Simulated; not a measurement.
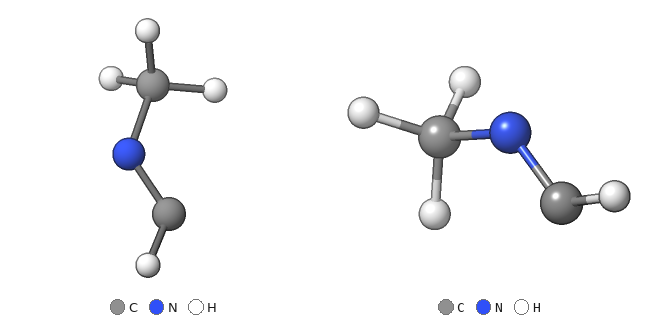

(Drawn from a calculation with the program.)

Both panels show the same species.

The species is neutral and a spin doublet.

### Count the atoms of each element.

C2H4N, 7 atoms: 2 carbon, 4 hydrogen and 1 nitrogen.

### Which point group does it belong to?

Cs.

Time and hardware: the PBE0-D4/def2-TZVP run behind this (7 atoms in its input) took 15 s of wall time on 2 threads of Arm Neoverse V2. The host was shared, so the time is rough. The program was a development build.
